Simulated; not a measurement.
# Wannier-function calculation, with input and output: BiB

- system: BiB (P6₃/mmc, 4 atoms in the cell)
- method: maximally localised Wannier functions of PBE bands, plane waves, PAW, no spin polarisation

The structure was built on a prototype by a generator. The geometry comes from this level: r2SCAN. It belongs to a series of runs on one base structure; here: all s p, disentangled.

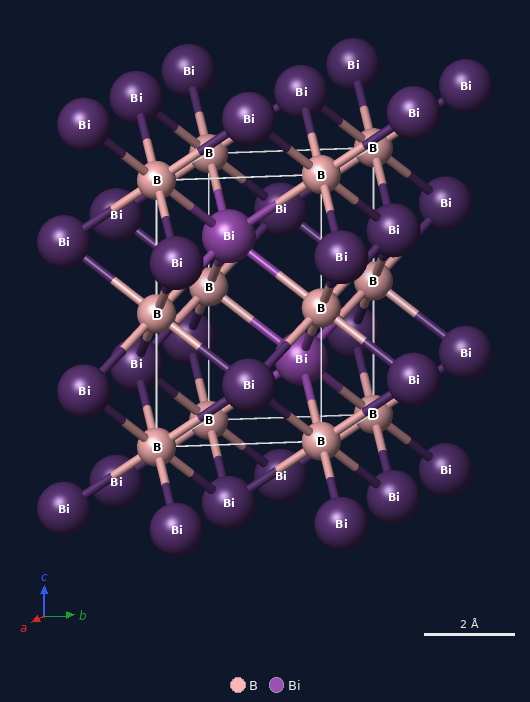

*The structure (ball-and-stick view of the cell of the calculation, seen slightly off an axis; neighbours outside the cell are drawn fainter).*

Input:
```yaml
crystal:
  lattice:
    - [3.7741677106, 0.0, 0.0]
    - [-1.8870838553, 3.2685251155, 0.0]
    - [0.0, 0.0, 6.0627271662]
  atoms:
    - { symbol: B, position: [0.0, 0.0, 0.0] }
    - { symbol: B, position: [0.0, 0.0, 0.5] }
    - { symbol: Bi, position: [0.3333333333, 0.6666666667, 0.25] }
    - { symbol: Bi, position: [0.6666666667, 0.3333333333, 0.75] }
kpoints:
  mp_grid: { grid: [6, 6, 4] }
  band_path:
    path:
      - [[0.0, 0.0, 0.0], [0.5, -2.696863265031e-17, 0.0], [0.3333333333333, 0.3333333333333, 0.0], [0.0, 0.0, 0.0], [0.0, 0.0, 0.5], [0.5, -2.696863265031e-17, 0.5], [0.3333333333333, 0.3333333333333, 0.5], [0.0, 0.0, 0.5]]
      - [[0.5, -2.696863265031e-17, 0.5], [0.5, -2.696863265031e-17, 0.0]]
      - [[0.3333333333333, 0.3333333333333, 0.5], [0.3333333333333, 0.3333333333333, 0.0]]
    npoints: 10
hamiltonian:
  xc: pbe
scf:
  occupations: { method: fermi_dirac, width: 0.02 }
  n_extra_bands: 16
output:
  forces: false
  stress: false
  eigenvalues: true
  wannier:
    kmesh: [6, 6, 4]
    projections:
      - { species: B, l: s, shell: 2 }
      - { species: B, l: p, shell: 2 }
      - { species: Bi, l: s, shell: 6 }
      - { species: Bi, l: p, shell: 6 }
    minimise: true
    write_hr: true
    conv_tol: 1.0e-08
    max_iter: 3000
    disentanglement: { window: [-12.73, 29.27], frozen_window: [5.27, 14.77] }
  write_density: true
  write_potential: true
  elf: true
  volumetric_format: npy
```

File wannier.win:
```
! dft wannier90 interface
! projections by site (counted from 0) and shell: 0 2S, 1 2S, 0 2P, 1 2P, 2 6S, 3 6S, 2 6P, 3 6P
! states of the run's bands (counted from 1): 11-40
num_bands = 30
num_wann  = 16
num_iter  = 2000
conv_tol = 1e-8
conv_window = 5
dis_win_min = -12.73
dis_win_max = 29.27
dis_froz_min = 5.27
dis_froz_max = 14.77
dis_num_iter = 10000
guiding_centres = true
write_hr = true

begin unit_cell_cart
Ang
       3.7741677105869775                      0.0                      0.0
      -1.8870838552934888        3.268525115511278                      0.0
                      0.0                      0.0             6.0627271662
end unit_cell_cart

begin atoms_frac
B                        0.0                      0.0                      0.0
B                        0.0                      0.0                      0.5
Bi        0.3333333333333333       0.6666666666666667                     0.25
Bi        0.6666666666666667       0.3333333333333333                     0.75
end atoms_frac

mp_grid = 6 6 4
```

Machine: 4 threads of AMD EPYC (Zen 3), 189 GiB of memory available, shared host.

Launched with:
```bash
dft run input.yaml --threads 4 --pin off --max-ram 3686MiB --backend cpu --events-out ev --progress --plain --runs-dir out
```

Output:
```
scf.n_extra_bands = 16 over 18 filled bands (N_el = 36.0): the run solves 34 bands
Engine: dft, x86_64-unknown-linux-gnu
Pseudopotentials: kind: paw
Pseudopotential: B, paw, valence charge 3, recommended cutoff 420 eV (normal), B.paw
Pseudopotential: Bi, paw, valence charge 15, recommended cutoff 420 eV (normal), Bi.paw
Functional definition: PBE
  parameter kappa = 0.804
  parameter beta = 0.06672455060314922
  exchange = pbe_x(kappa = kappa, mu = beta*pi^2/3)
  correlation = pbe_c(beta = beta)
Crystal: 4 atoms, lattice volume = 74.790 Å³
Basis set: ecut = 420 eV, 1461 PW (Γ)
Bands: 34, of which v1, the nominal top of the filled ones, is band 18 counted from 1 (17 counted from 0)
Symmetry: 24 space group operations
Space group: P63/mmc (ITA 194), of the structure as read, at distance tolerance 4.2e-5 Å
k-points: 21 of 144
Non-local potential: B, projectors of the file, l = 0: 2, l = 1: 2, l = 2: 1
Non-local potential: Bi, projectors of the file, l = 0: 2, l = 1: 2, l = 2: 2, l = 3: 2
PAW form: soft (Blöchl's): semilocal exchange-correlation on the pseudo side does not see the compensation charge
PAW one-centre angular grid: B, 110 points (default); XC on 64 Gauss nodes
PAW one-centre angular grid: Bi, 590 points (default); XC on 64 Gauss nodes
Initial density: superposition of atomic densities (neutral atoms: chi_scale 0, normalization atom), corrected by the library's trained network
Initial wavefunctions: pseudopotential atomic-orbital guess
Functional: x = pbe(κ = 0.804, μ = 0.2195149727645171), c = pbe(β = 0.06672455060314922)
SCF iter   1: F=—  HF=-25099.939185 eV  |F-HF|=—  |Δ(HF+E_count)|=         —  Δρ=2.70e-3  dr2=5.59e-3  ethr=1.77e-3  ⟨swp⟩=6.0  Hψ=3399  notcnv=0  defer=73
preconditioner: auto → Kerker (q_TF=auto, 2.415 Å⁻¹)  [metal: Δε(μ)=0.041 eV  Ē_g=23.115 eV  σ=0.020 eV  W_gap=0.46  n_scr=22 (ndim 8)  ℏωp=25.8 eV  f_vac=0.000  D(μ)=2.30/eV (n_scr^D=22)]
SCF iter   2: F=—  HF=-25099.937301 eV  |F-HF|=—  |Δ(HF+E_count)|=   1.88e-3  Δρ=1.64e-3  dr2=2.60e-3  ethr=1.55e-5  ⟨swp⟩=2.2  Hψ=1360  notcnv=0  defer=175
SCF iter   3: F=—  HF=-25099.936854 eV  |F-HF|=—  |Δ(HF+E_count)|=   4.47e-4  Δρ=4.40e-4  dr2=1.59e-4  ethr=7.22e-6  ⟨swp⟩=2.0  Hψ=785  notcnv=0  defer=175
SCF iter   4: F=—  HF=-25099.936785 eV  |F-HF|=—  |Δ(HF+E_count)|=   6.86e-5  Δρ=2.02e-4  dr2=2.64e-5  ethr=4.42e-7  ⟨swp⟩=3.0  Hψ=984  notcnv=0  defer=175
SCF iter   5: F=—  HF=-25099.936822 eV  |F-HF|=—  |Δ(HF+E_count)|=   3.70e-5  Δρ=6.30e-5  dr2=2.27e-6  ethr=7.33e-8  ⟨swp⟩=2.0  Hψ=897  notcnv=0  defer=175
SCF iter   6: F=—  HF=-25099.936822 eV  |F-HF|=—  |Δ(HF+E_count)|=   5.65e-7  Δρ=1.96e-5  dr2=2.19e-7  ethr=6.32e-9  ⟨swp⟩=3.0  Hψ=963  notcnv=0  defer=175
SCF iter   7: F=-25099.936822 eV  HF=-25099.936822 eV  |F-HF|=3.44e-9  |Δ(HF+E_count)|=   6.58e-8  Δρ=2.71e-6  dr2=7.30e-9  ethr=2.78e-10  ⟨swp⟩=8.6  Hψ=3055  notcnv=0
SCF 1 converged in 7 iterations: F = -25099.936822 eV  dr2 = 7.30e-9
  greatest PAW one-centre occupation: 0.988 electrons in one spin orbital (limit 2), on the Bi atom at site 3 (counted from 0), in its partial waves of l = 2
NSCF: frozen V_eff on 93 k-points
NSCF: frozen V_eff on 25 k-points
WARN: eigensolver did not converge in 6 slots of this pass, the one above among them; of largest residual over every band (k=7): 1 band(s) unlocked (lowest unlocked band 33, counted from 0; max residual 5.54e-5 eV among the unlocked bands, 5.54e-5 eV over every band); of lowest unlocked band (k=7): band 33
the Wannier pass solved 25 of the 144 points of its mesh, and has the states at the others by symmetry: states obtained by the crystal's operations at points that were solved too leave a residual of 5.27e-13 eV (read by the count's bands and the next), within 5.56e-6 eV
NSCF: frozen V_eff on 25 k-points
the Wannier pass solved 25 of the 144 points of its mesh, and has the states at the others by symmetry: states obtained by the crystal's operations at points that were solved too leave a residual of 3.96e-13 eV (read by the count's bands and the next), within 5.56e-6 eV
SCF converged after 7 iterations
Free energy (F): -25099.936822 eV
Harris-Foulkes:  -25099.936822 eV  (|F-HF|=3.44e-9)
Internal energy: -25099.934129 eV  (E = F + TS)
E sigma→0 (E₀):  -25099.935475 eV
Entropy (-TS):   -0.002693 eV (-0.673 meV/atom)
Fermi energy:    11.855619 eV
--- Per-component energies (eV) ---
  E_band       = -122.117900
  E_kinetic    = 687.123384
  E_local      = -2807.887561  (includes V_loc(G=0)·N_el)
  E_nonlocal   = 1149.663244
  E_hartree    = 894.030959
  E_xc         = -362.584813
  E_vxc        = -359.507837  (∫ρ·V_xc dr)
  E_paw        = -21484.948414  (= ΣΔE_a)
  E_vpaw       = -579.572321  (= ΣTr[D̂ρ^β])
  E_aug_tail   = -0.000860  (compensation charges beyond the density's cutoff)
  E_ewald      = -3175.330068
  E_smearing   = -0.002693  (= −TS)
  E_closure    = 0.000000  (closes the sum)
  Σ components = -25099.936822   (vs F -25099.936822, Δ=0.00e0)
--- Band table (eV; the first three rows and the last of 21) ---
  k-point 0: bands = ["-11.1090", "-11.1090", "-11.0971", "-11.0967", "-11.0967", "-11.0933", "-11.0812", "-11.0812", "-11.0297", "-11.0297", "-2.2661", "0.5117", "3.6573", "10.8572", "11.2648", "11.2648", "12.5403", "13.2671", "13.2671", "13.3809", "13.3809", "13.5448", "16.1160", "17.5205", "17.5205", "18.4876", "18.5044", "19.0598", "20.8471", "20.8471", "21.5732", "21.5732", "21.7154", "24.7517"]
  k-point 1: bands = ["-11.1139", "-11.1139", "-11.1026", "-11.1026", "-11.0962", "-11.0935", "-11.0670", "-11.0670", "-11.0331", "-11.0331", "-2.0256", "-0.2546", "4.8704", "9.6594", "11.4089", "11.4089", "12.4851", "12.4851", "12.4894", "13.2787", "14.3137", "14.3137", "16.3273", "16.7603", "16.7603", "17.7941", "19.0585", "20.8525", "21.3378", "21.3378", "21.7445", "22.4573", "22.4573", "25.1800"]
  k-point 2: bands = ["-11.1123", "-11.1123", "-11.1123", "-11.1123", "-11.0945", "-11.0945", "-11.0460", "-11.0460", "-11.0460", "-11.0460", "-1.3205", "-1.3205", "7.2076", "7.2076", "11.8287", "11.8287", "11.8287", "11.8287", "12.7940", "12.7940", "15.4775", "15.4775", "15.4775", "15.4775", "16.9244", "16.9244", "20.3592", "20.3592", "22.5302", "22.5302", "22.5302", "22.5302", "24.7096", "24.7096"]
  k-point 20: bands = ["-11.1113", "-11.1113", "-11.0908", "-11.0908", "-11.0730", "-11.0730", "-11.0598", "-11.0598", "-11.0201", "-11.0201", "1.2272", "1.2272", "4.6023", "4.6023", "6.5487", "6.5487", "11.3849", "11.3849", "13.0769", "13.0769", "13.5289", "13.5289", "18.1143", "18.1143", "18.9611", "18.9611", "20.1740", "20.1740", "24.6334", "24.6334", "25.1509", "25.1509", "26.6897", "26.6897"]
Wannier search: line search 1 of at most 3000: gauge-dependent spread (as the search counts it) 9.6751719 Å², largest recent change 3.1e0 Å² and fall left 9.1e-3 Å² against conv_tol 1.0e-8 Å², 0 stops escaped
Wannier search: line search 100 of at most 3000: gauge-dependent spread (as the search counts it) 4.4739190 Å², largest recent change 3.1e-7 Å² and fall left 1.1e-8 Å² against conv_tol 1.0e-8 Å², 1 stop escaped
WARN: [file] 394 periodic images of 386 elements of H(R) lie 4.88e-4 to 1.95e-3 Å beyond their element's nearest image, near the 9.77e-4 Å window within which an element is shared among its images; whether they share it moves the interpolated H(k) by 1.3e-2 eV (Frobenius norm, root mean square over the Brillouin zone); at the model's own mesh points H(k) does not change
```

File rho_z.tsv:
```
# z_ang	rho[e/angstrom^3]
# format = dft-planar-average/11
# lattice	3.774167711	0.000000000	0.000000000
# lattice	-1.887083855	3.268525116	0.000000000
# lattice	0.000000000	0.000000000	6.062727166
# sites	4
# site	5	0.000000000	0.000000000	0.000000000
# site	5	0.000000000	0.000000000	3.031363583
# site	83	-0.000000000	2.179016744	1.515681792
# site	83	1.887083855	1.089508372	4.547045375
0.000000	2.343251e-1
0.134727	2.366363e-1
0.269455	2.424111e-1
0.404182	2.522399e-1
0.538909	2.694206e-1
0.673636	3.058204e-1
0.808364	3.849448e-1
0.943091	5.114944e-1
1.077818	6.611930e-1
1.212545	8.032193e-1
1.347273	9.104993e-1
1.482000	9.616894e-1
1.616727	9.442031e-1
1.751455	8.626702e-1
1.886182	7.349828e-1
2.020909	5.854247e-1
2.155636	4.433917e-1
2.290364	3.389006e-1
2.425091	2.837848e-1
2.559818	2.595535e-1
2.694545	2.466552e-1
2.829273	2.391499e-1
2.964000	2.349393e-1
3.098727	2.349393e-1
3.233454	2.391499e-1
3.368182	2.466552e-1
3.502909	2.595535e-1
3.637636	2.837848e-1
3.772364	3.389006e-1
3.907091	4.433917e-1
4.041818	5.854247e-1
4.176545	7.349828e-1
4.311273	8.626702e-1
4.446000	9.442031e-1
4.580727	9.616894e-1
4.715454	9.104993e-1
4.850182	8.032193e-1
4.984909	6.611930e-1
5.119636	5.114944e-1
5.254364	3.849448e-1
5.389091	3.058204e-1
5.523818	2.694206e-1
5.658545	2.522399e-1
5.793273	2.424111e-1
5.928000	2.366363e-1
```

File v_z.tsv:
```
# z_ang	v_es[eV]	v_tot[eV]
# format = dft-planar-average/11
# xc	pbe
# density_cutoff_ev	1680
# datasets	B=:simpson_from_first_knot:soft	Bi=:simpson_from_first_knot:soft
# lattice	3.774167711	0.000000000	0.000000000
# lattice	-1.887083855	3.268525116	0.000000000
# lattice	0.000000000	0.000000000	6.062727166
# sites	4
# site	5	0.000000000	0.000000000	0.000000000
# site	5	0.000000000	0.000000000	3.031363583
# site	83	-0.000000000	2.179016744	1.515681792
# site	83	1.887083855	1.089508372	4.547045375
0.000000	6.943524e0	-2.922579e0
0.134727	7.141102e0	-2.714811e0
0.269455	7.658196e0	-2.178911e0
0.404182	8.258197e0	-1.631337e0
0.538909	8.515641e0	-1.538441e0
0.673636	7.940302e0	-2.376306e0
0.808364	6.240513e0	-4.414314e0
0.943091	3.687623e0	-7.301213e0
1.077818	9.055136e-1	-1.035944e1
1.212545	-1.519033e0	-1.299590e1
1.347273	-3.178689e0	-1.481300e1
1.482000	-3.904032e0	-1.562068e1
1.616727	-3.661804e0	-1.534956e1
1.751455	-2.459950e0	-1.402246e1
1.886182	-3.826494e-1	-1.176090e1
2.020909	2.285782e0	-8.849452e0
2.155636	5.033497e0	-5.793748e0
2.290364	7.228603e0	-3.251932e0
2.425091	8.360097e0	-1.813087e0
2.559818	8.460851e0	-1.498214e0
2.694545	7.970773e0	-1.878319e0
2.829273	7.369988e0	-2.474023e0
2.964000	6.994221e0	-2.869539e0
3.098727	6.994221e0	-2.869539e0
3.233454	7.369988e0	-2.474023e0
3.368182	7.970773e0	-1.878319e0
3.502909	8.460851e0	-1.498214e0
3.637636	8.360097e0	-1.813087e0
3.772364	7.228603e0	-3.251932e0
3.907091	5.033497e0	-5.793748e0
4.041818	2.285782e0	-8.849452e0
4.176545	-3.826494e-1	-1.176090e1
4.311273	-2.459950e0	-1.402246e1
4.446000	-3.661804e0	-1.534956e1
4.580727	-3.904032e0	-1.562068e1
4.715454	-3.178689e0	-1.481300e1
4.850182	-1.519033e0	-1.299590e1
4.984909	9.055136e-1	-1.035944e1
5.119636	3.687623e0	-7.301213e0
5.254364	6.240513e0	-4.414314e0
5.389091	7.940302e0	-2.376306e0
5.523818	8.515641e0	-1.538441e0
5.658545	8.258197e0	-1.631337e0
5.793273	7.658196e0	-2.178911e0
5.928000	7.141102e0	-2.714811e0
```

File wannier.spreads.toml:
```
omega_i_ang2 = 20.422315724001464
omega_d_ang2 = 0.02623616458946486
omega_od_ang2 = 4.4476783152785435
omega_total_ang2 = 24.89623020386947
least_projectability = 0.7654783484225438
b_vectors_match_mmn = true
n_iter = 129
converged = true
rejected_fitted_steps = 1
dis_converged = true
dis_n_iter = 155
dis_n_moved = 0
dis_level_miss = 0.008072647910965094

[[wannier]]
r = [-0.23957031442291532, -0.39310223903868885, 0.17373613737737656]
spread = 1.2854417540690042

[[wannier]]
r = [0.4601745776649237, -0.011069762234441227, 0.1738730142727943]
spread = 1.285462270416389

[[wannier]]
r = [-0.220560673913641, 0.4039217467797296, 0.1741549035784973]
spread = 1.2855028705017806

[[wannier]]
r = [0.45646935660203947, 0.06063810315116734, 3.204798485580984]
spread = 1.2855286304954863

[[wannier]]
r = [-0.28049056023330815, 0.364937287859436, 3.2054467778347244]
spread = 1.2856246504179616

[[wannier]]
r = [-0.17551820473214677, -0.42546258704057177, 3.205526178818791]
spread = 1.2856468201098163

[[wannier]]
r = [-0.00004362789224448557, 0.0002466475368414365, -0.5263958429944129]
spread = 1.378427787811086

[[wannier]]
r = [-0.00045438568031019215, -0.00011120019218758512, 2.5048995181180924]
spread = 1.387113732539623

[[wannier]]
r = [0.6389678560342819, 1.8101206126709546, 1.688106827308228]
spread = 1.7697495267802061

[[wannier]]
r = [-0.6389596717708179, 1.8101009601733846, 1.6881017189281498]
spread = 1.7697503408963486

[[wannier]]
r = [-0.000011004828311910784, 2.9168286955783636, 1.6881036535966063]
spread = 1.769751073264528

[[wannier]]
r = [2.5260710415548777, 1.458417848566137, 4.374884001062096]
spread = 1.7698875870149067

[[wannier]]
r = [1.8870754672727257, 0.3516790370496488, 4.374874695687482]
spread = 1.769888147826915

[[wannier]]
r = [1.2481078944709505, 1.4584322248852866, 4.374879056312027]
spread = 1.7698889713676103

[[wannier]]
r = [0.0000029335786322810516, 2.1790164356131827, 0.9890199250525642]
spread = 1.8989012132642085

[[wannier]]
r = [1.8870813062692893, 1.089504341066696, 5.073161511286982]
spread = 1.899664827093293

[[curvature_check]]
after_line_search = 13
omega_tilde_before_ang2 = 8.155782342717051
krylov_steps = 92
lowest_ritz_value_ang2 = -2.455930944745831
residual_ang2 = 4.9044804304164804e-17
settled = true
first_negative_step = 3
curvature_along_ang2 = -2.476150713959678
angle_rad = 1.5707963267948966
omega_tilde_after_ang2 = 6.784633266223884
outcome = "escaped"

[[curvature_check]]
after_line_search = 129
omega_tilde_before_ang2 = 4.473914479868008
krylov_steps = 57
lowest_ritz_value_ang2 = 0.0004877685606089635
residual_ang2 = 2.7094172585897618e-12
settled = true
outcome = "no-negative-curvature"
```

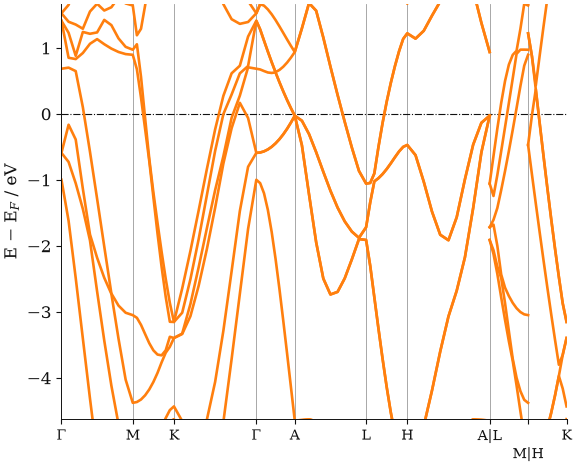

*Band structure along Γ–M–K–Γ–A–L–H–A|L–M|H–K, with energies from the Fermi level.*

Bands cross the Fermi level: a metal at this level of theory.

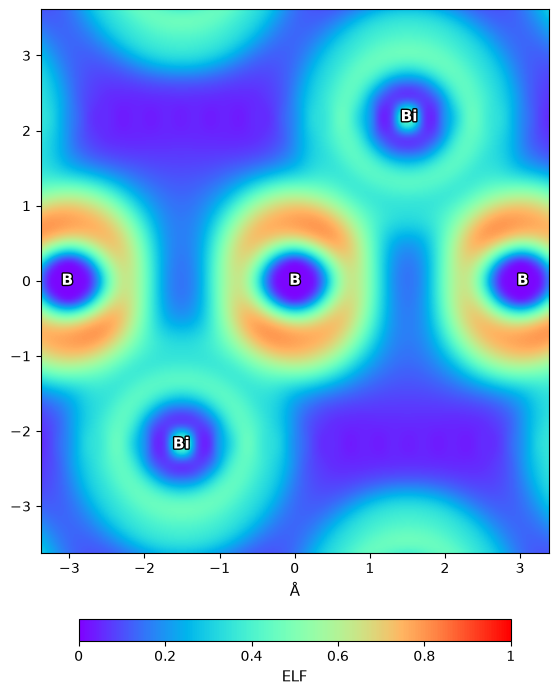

*Electron localisation function on the (110) plane of the conventional cell.*

The plane passes through B and Bi nuclei. Bi–B (2.65 Å): the ELF peaks at about 0.80 in the valence shell of B, 0.8 Å from its nucleus, and drops to about 0.40 between the two atoms. The fields are those of the smooth PAW valence density.

Summary:

| quantity | value |
| --- | --- |
| outcome | converged |
| space group (tolerance 0.01 Å) | P6₃/mmc (194) |
| electrons treated | 36 |
| free energy | −25099.9368 eV |
| total spread of the Wannier functions | 24.896 Å² |
| Fermi energy | 11.856 eV |
| band gap | none (metallic) |
| wall time | 16 s (CPU time 52 s) |
| peak memory | 0.53 GiB |

Notes:

The program warns: the eigensolver left some states unconverged. Spin–orbit coupling is left out, which matters for Bi.
